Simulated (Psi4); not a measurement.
# C3H4O2 (SMILES O=CC=CO) at r2SCAN/aug-cc-pVDZ (density fitting, sweep point 1)

Wanted: energy and forces of C3H4O2. 

The calculation is run with Psi4 1.11.

## Step 1: The molecule

C3H4O2 has 9 atoms, charge 0, and is taken as a singlet. As SMILES, `O=CC=CO`. The coordinates come from a PBE0-D4/def2-TZVP relaxation. This is one conformer, not always the lowest.

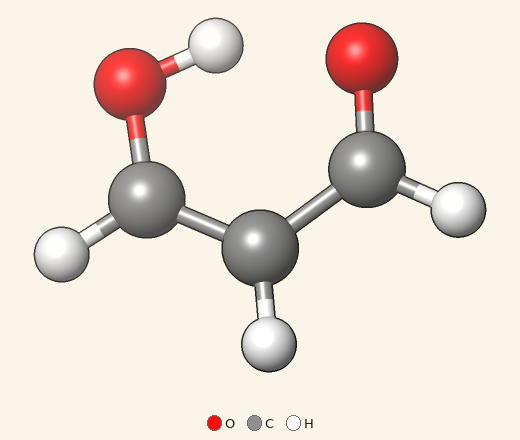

The structure, seen from a chosen angle (oxygen red, carbon grey, hydrogen white).

## Step 2: Energy and gradient at r2SCAN/aug-cc-pVDZ (density fitting, sweep point 1)

File c3h4o2.inp:

```
memory 1.6 GB

molecule molecule1 {
  O     -0.705100     1.593700     0.176500
  C      0.445800     1.145900     0.180700
  C      0.748800    -0.238600     0.008600
  C     -0.279100    -1.113300    -0.170200
  O     -1.534500    -0.755100    -0.193000
  H      1.287900     1.843400     0.323800
  H      1.771200    -0.587100     0.019200
  H     -0.119600    -2.180300    -0.307200
  H     -1.526800     0.245100    -0.055400
  units angstrom
  symmetry c1
}

set globals {
  basis aug-cc-pVDZ
  scf_type df
}

energy_value, wavefunction = gradient("r2scan", return_wfn=True)
```

On the command line:

```console
psi4 c3h4o2.inp c3h4o2.out -n 1
```

c3h4o2.out:

```text
Psi4 1.11 release

gradient() will perform analytic gradient computation.

   => Loading Basis Set <=

    Name: AUG-CC-PVDZ
    Role: ORBITAL
    Keyword: BASIS

         ---------------------------------------------------------
                                   SCF
                              RKS Reference
                        1 Threads,   1525 MiB Core
         ---------------------------------------------------------

  ==> Geometry <==

    Molecular point group: c1
    Full point group: C1

    Geometry (in Angstrom), charge = 0, multiplicity = 1:

       Center              X                  Y                   Z               Mass
    ------------   -----------------  -----------------  -----------------  -----------------
         O           -0.380022393409     1.451281753083     0.177256298358    15.994914619570
         C            0.770877606591     1.003481753083     0.181456298358    12.000000000000
         C            1.073877606591    -0.381018246917     0.009356298358    12.000000000000
         C            0.045977606591    -1.255718246917    -0.169443701642    12.000000000000
         O           -1.209422393409    -0.897518246917    -0.192243701642    15.994914619570
         H            1.612977606591     1.700981753083     0.324556298358     1.007825032230
         H            2.096277606591    -0.729518246917     0.019956298358     1.007825032230
         H            0.205477606591    -2.322718246917    -0.306443701642     1.007825032230
         H           -1.201722393409     0.102681753083    -0.054643701642     1.007825032230

  Running in c1 symmetry.

  Rotational constants: A =      0.33155  B =      0.17808  C =      0.11585 [cm^-1]
  Rotational constants: A =   9939.74824  B =   5338.59738  C =   3473.17153 [MHz]
  Nuclear repulsion =  166.639808201087760

  Charge       = 0
  Multiplicity = 1
  Electrons    = 38
  Nalpha       = 19
  Nbeta        = 19

  ==> Algorithm <==

  SCF Algorithm Type is DF.
  DIIS enabled.
  MOM disabled.
  Fractional occupation disabled.
  Guess Type is SAD.
  Energy threshold   = 1.00e-08
  Density threshold  = 1.00e-08
  Integral threshold = 1.00e-12

  ==> Primary Basis <==

  Basis Set: AUG-CC-PVDZ
    Blend: AUG-CC-PVDZ
    Number of shells: 65
    Number of basis functions: 151
    Number of Cartesian functions: 161
    Spherical Harmonics?: true
    Max angular momentum: 2

  ==> DFT Potential <==

   => LibXC <=

    Version 7.1.2

   => Composite Functional: R2SCAN <=

    r2SCAN Meta-GGA XC Functional  (0.1021/acs.jpclett.0c02405)

    Deriv               =              1
    GGA                 =           TRUE
    Meta                =           TRUE

    Exchange Hybrid     =          FALSE
    MP2 Hybrid          =          FALSE

   => Exchange Functionals <=

    1.0000   XC_MGGA_X_R2SCAN

   => Correlation Functionals <=

    1.0000   XC_MGGA_C_R2SCAN

   => LibXC Density Thresholds  <==

    XC_MGGA_C_R2SCAN:  1.00E-15
    XC_MGGA_X_R2SCAN:  1.00E-11

   => Molecular Quadrature <=

    Radial Scheme          =       TREUTLER
    Pruning Scheme         =           NONE
    Nuclear Scheme         =       TREUTLER

    Blocking Scheme        =         OCTREE
    BS radius alpha        =              1
    Pruning alpha          =              1
    Radial Points          =             75
    Spherical Points       =            302
    Total Points           =         194451
    Total Blocks           =           1490
    Max Points             =            256
    Max Functions          =            151
    Weights Tolerance      =       1.00E-15

   => Loading Basis Set <=

    Name: (AUG-CC-PVDZ AUX)
    Role: JKFIT
    Keyword: DF_BASIS_SCF

  ==> Integral Setup <==

  DFHelper Memory: AOs need 0.101 GiB; user supplied 0.101 GiB.
  SCF_SUBTYPE=INCORE selected. In-core MEM_DF algorithm will be used.
  Using in-core AOs.

  ==> MemDFJK: Density-Fitted J/K Matrices <==

    J tasked:                   Yes
    K tasked:                    No
    wK tasked:                   No
    Memory [MiB]:               103
    Algorithm:                 Core
    Schwarz Cutoff:           1E-12
    Mask sparsity (%):       0.0000
    Fitting Condition:        1E-10

   => Auxiliary Basis Set <=

  Basis Set: (AUG-CC-PVDZ AUX)
    Blend: AUG-CC-PVDZ-JKFIT
    Number of shells: 188
    Number of basis functions: 558
    Number of Cartesian functions: 645
    Spherical Harmonics?: true
    Max angular momentum: 3

  Cached 50.0% of DFT collocation blocks in 0.996 [GiB].

  Minimum eigenvalue in the overlap matrix is 3.6443330887E-05.
  Reciprocal condition number of the overlap matrix is 3.1529644738E-06.
    Using symmetric orthogonalization.

  ==> Pre-Iterations <==

  SCF Guess: Superposition of Atomic Densities via on-the-fly atomic UHF (no occupation information).

   -------------------------
    Irrep   Nso     Nmo
   -------------------------
     A        151     151
   -------------------------
    Total     151     151
   -------------------------

  ==> Iterations <==

                           Total Energy        Delta E     RMS |[F,P]|

   @DF-RKS iter SAD:  -266.51632260806275   -2.66516e+02   0.00000e+00
   @DF-RKS iter   1:  -266.69437025290460   -1.78048e-01   5.60312e-03 ADIIS/DIIS
   @DF-RKS iter   2:  -266.47256433236970    2.21806e-01   7.07730e-03 ADIIS/DIIS
   @DF-RKS iter   3:  -267.02712545221186   -5.54561e-01   1.54145e-03 ADIIS/DIIS
   @DF-RKS iter   4:  -267.04340621664397   -1.62808e-02   9.85262e-04 ADIIS/DIIS
   @DF-RKS iter   5:  -267.05353052436340   -1.01243e-02   1.54683e-04 ADIIS/DIIS
   @DF-RKS iter   6:  -267.05371246219585   -1.81938e-04   8.46970e-05 DIIS
   @DF-RKS iter   7:  -267.05377626780563   -6.38056e-05   2.16849e-05 DIIS
   @DF-RKS iter   8:  -267.05377853774252   -2.26994e-06   1.24542e-05 DIIS
   @DF-RKS iter   9:  -267.05378034988428   -1.81214e-06   2.79097e-06 DIIS
   @DF-RKS iter  10:  -267.05378043896610   -8.90818e-08   9.21293e-07 DIIS
   @DF-RKS iter  11:  -267.05378044920889   -1.02428e-08   1.25553e-07 DIIS
   @DF-RKS iter  12:  -267.05378044940568   -1.96792e-10   1.59635e-08 DIIS
   @DF-RKS iter  13:  -267.05378044940909   -3.41061e-12   3.88580e-09 DIIS
  Energy and wave function converged.

  ==> Post-Iterations <==

   Electrons on quadrature grid:
      Ntotal   =   37.9999804080 ; deviation = -1.959e-05

    Orbital Energies [Eh]
    ---------------------

    Doubly Occupied:

       1A    -19.024642     2A    -18.980991     3A    -10.145055
       4A    -10.140549     5A    -10.056207     6A     -1.068811
       7A     -1.017741     8A     -0.761527     9A     -0.637606
      10A     -0.581522    11A     -0.497543    12A     -0.454848
      13A     -0.424097    14A     -0.410946    15A     -0.409334
      16A     -0.364475    17A     -0.353410    18A     -0.242500
      19A     -0.239991

    Virtual:

      20A     -0.096170    21A      0.004663    22A      0.026796
      23A      0.030831    24A      0.031734    25A      0.049578
      26A      0.061626    27A      0.073629    28A      0.082487
      29A      0.095790    30A      0.097653    31A      0.104679
      32A      0.105896    33A      0.115604    34A      0.129541
      35A      0.131685    36A      0.153274    37A      0.176089
      38A      0.197008    39A      0.200662    40A      0.205053
      41A      0.220968    42A      0.227653    43A      0.238669
      44A      0.244493    45A      0.260146    46A      0.262056
      47A      0.268862    48A      0.280118    49A      0.292143
      50A      0.310057    51A      0.333935    52A      0.351147
      53A      0.367101    54A      0.376683    55A      0.379256
      56A      0.403436    57A      0.405048    58A      0.443094
      59A      0.449755    60A      0.463395    61A      0.464614
      62A      0.505690    63A      0.508748    64A      0.520292
      65A      0.545907    66A      0.562857    67A      0.579260
      68A      0.580061    69A      0.595702    70A      0.626805
      71A      0.632689    72A      0.632788    73A      0.638349
      74A      0.676027    75A      0.680961    76A      0.704442
      77A      0.709265    78A      0.762972    79A      0.786744
      80A      0.799512    81A      0.802616    82A      0.836083
      83A      0.851568    84A      0.859460    85A      0.918013
      86A      0.940325    87A      0.972117    88A      0.998168
      89A      1.029199    90A      1.036654    91A      1.106636
      92A      1.116509    93A      1.128353    94A      1.158786
      95A      1.223865    96A      1.241595    97A      1.258402
      98A      1.301804    99A      1.312536   100A      1.333763
     101A      1.378553   102A      1.392227   103A      1.430402
     104A      1.435697   105A      1.474192   106A      1.474908
     107A      1.516509   108A      1.526485   109A      1.547497
     110A      1.566908   111A      1.575180   112A      1.656111
     113A      1.673942   114A      1.749454   115A      1.762552
     116A      1.794286   117A      1.812067   118A      1.828479
     119A      1.842326   120A      1.925022   121A      1.968677
     122A      1.987594   123A      2.004360   124A      2.013917
     125A      2.071867   126A      2.101834   127A      2.180865
     128A      2.227549   129A      2.287618   130A      2.341277
     131A      2.457525   132A      2.511720   133A      2.580618
     134A      2.633458   135A      2.702123   136A      2.739597
     137A      2.830228   138A      2.927406   139A      2.961512
     140A      3.139469   141A      3.345262   142A      3.352071
     143A      3.401027   144A      3.415940   145A      3.454901
     146A      3.554100   147A      3.566735   148A      3.667093
     149A      3.738629   150A      3.876732   151A      4.048690

    Final Occupation by Irrep:
              A
    DOCC [    19 ]
    NA   [    19 ]
    NB   [    19 ]

  @DF-RKS Final Energy:  -267.05378044940909

   => Energetics <=

    Nuclear Repulsion Energy =            166.6398082010877602
    One-Electron Energy =                -693.1327520859921378
    Two-Electron Energy =                 294.2299306576246636
    DFT Exchange-Correlation Energy =     -34.7907672221292970
    Empirical Dispersion Energy =           0.0000000000000000
    VV10 Nonlocal Energy =                  0.0000000000000000
    Total Energy =                       -267.0537804494090892

Computation Completed

Properties will be evaluated at   0.000000,   0.000000,   0.000000 [a0]

Properties computed using the SCF density matrix

 Multipole Moments:

 ------------------------------------------------------------------------------------
     Multipole            Electronic (a.u.)      Nuclear  (a.u.)        Total (a.u.)
 ------------------------------------------------------------------------------------

 L = 1.  Multiply by 2.5417464519 to convert [e a0] to [Debye]
 Dipole X            :         -1.6845107            2.5357272            0.8512165
 Dipole Y            :          0.5944118           -1.1678382           -0.5734265
 Dipole Z            :         -0.0144891           -0.0156104           -0.0300995
 Magnitude           :                                                    1.0267879

 ------------------------------------------------------------------------------------

	total time  =         25 seconds =       0.42 minutes

         ------------------------------------------------------------
                                   SCF GRAD
         ------------------------------------------------------------

  ==> Geometry <==

    Molecular point group: c1
    Full point group: C1

    Geometry (in Angstrom), charge = 0, multiplicity = 1:

       Center              X                  Y                   Z               Mass
    ------------   -----------------  -----------------  -----------------  -----------------
         O           -0.380022393409     1.451281753083     0.177256298358    15.994914619570
         C            0.770877606591     1.003481753083     0.181456298358    12.000000000000
         C            1.073877606591    -0.381018246917     0.009356298358    12.000000000000
         C            0.045977606591    -1.255718246917    -0.169443701642    12.000000000000
         O           -1.209422393409    -0.897518246917    -0.192243701642    15.994914619570
         H            1.612977606591     1.700981753083     0.324556298358     1.007825032230
         H            2.096277606591    -0.729518246917     0.019956298358     1.007825032230
         H            0.205477606591    -2.322718246917    -0.306443701642     1.007825032230
         H           -1.201722393409     0.102681753083    -0.054643701642     1.007825032230

  Nuclear repulsion =  166.639808201087760

  ==> Basis Set <==

  Basis Set: AUG-CC-PVDZ
    Blend: AUG-CC-PVDZ
    Number of shells: 65
    Number of basis functions: 151
    Number of Cartesian functions: 161
    Spherical Harmonics?: true
    Max angular momentum: 2

  ==> DFJKGrad: Density-Fitted SCF Gradients <==

    Gradient:                    1
    J tasked:                  Yes
    K tasked:                   No
    wK tasked:                  No
    Integrals threads:           1
    Memory [MiB]:             1144
    Schwarz Cutoff:          1E-12
    Fitting Condition:       1E-10

   => Auxiliary Basis Set <=

  Basis Set: (AUG-CC-PVDZ AUX)
    Blend: AUG-CC-PVDZ-JKFIT
    Number of shells: 188
    Number of basis functions: 558
    Number of Cartesian functions: 645
    Spherical Harmonics?: true
    Max angular momentum: 3

  ==> DFT Potential <==

   => LibXC <=

    Version 7.1.2

   => Composite Functional: R2SCAN <=

    r2SCAN Meta-GGA XC Functional  (0.1021/acs.jpclett.0c02405)

    Deriv               =              1
    GGA                 =           TRUE
    Meta                =           TRUE

    Exchange Hybrid     =          FALSE
    MP2 Hybrid          =          FALSE

   => Exchange Functionals <=

    1.0000   XC_MGGA_X_R2SCAN

   => Correlation Functionals <=

    1.0000   XC_MGGA_C_R2SCAN

   => LibXC Density Thresholds  <==

    XC_MGGA_C_R2SCAN:  1.00E-15
    XC_MGGA_X_R2SCAN:  1.00E-11

   => Molecular Quadrature <=

    Radial Scheme          =       TREUTLER
    Pruning Scheme         =           NONE
    Nuclear Scheme         =       TREUTLER

    Blocking Scheme        =         OCTREE
    BS radius alpha        =              1
    Pruning alpha          =              1
    Radial Points          =             75
    Spherical Points       =            302
    Total Points           =         194451
    Total Blocks           =           1490
    Max Points             =            256
    Max Functions          =            151
    Weights Tolerance      =       1.00E-15

  -Total Gradient:
     Atom            X                  Y                   Z
    ------   -----------------  -----------------  -----------------
       1        0.019617857780    -0.007360128687     0.000117743360
       2       -0.015436902772     0.004866567753    -0.000209571487
       3       -0.005492424019    -0.005312754899    -0.001024199266
       4       -0.002183884309     0.007704063966     0.000904674456
       5        0.011978033640     0.001257380501     0.000858445460
       6       -0.004604586734    -0.003582203786    -0.000762959019
       7       -0.005374379226     0.001882250791    -0.000051716084
       8       -0.000488006837     0.005488497969     0.000734115527
       9       -0.000377807945    -0.004792852442    -0.000680798411

	total time  =          3 seconds =       0.05 minutes

    Psi4 run time: 0:00:27.57
```

Run time: 29 s. Hardware: 1 thread of Intel Xeon 6975P-C (Granite Rapids), shared host; peak memory 1.3 GiB.

## Step 3: Results

Level: r2SCAN/aug-cc-pVDZ (density fitting, sweep point 1).

| quantity | value |
| --- | --- |
| total energy | -267.05378 Eh |
| dipole moment | 2.61 D |
| HOMO energy | -6.53 eV |
| LUMO energy | -2.62 eV |
| HOMO–LUMO gap | 3.91 eV |
| largest force on an atom | 1.077 eV/Å |

In words: The largest force is 1.08 eV/Å: the shape isn't a stationary point for this species at this level.
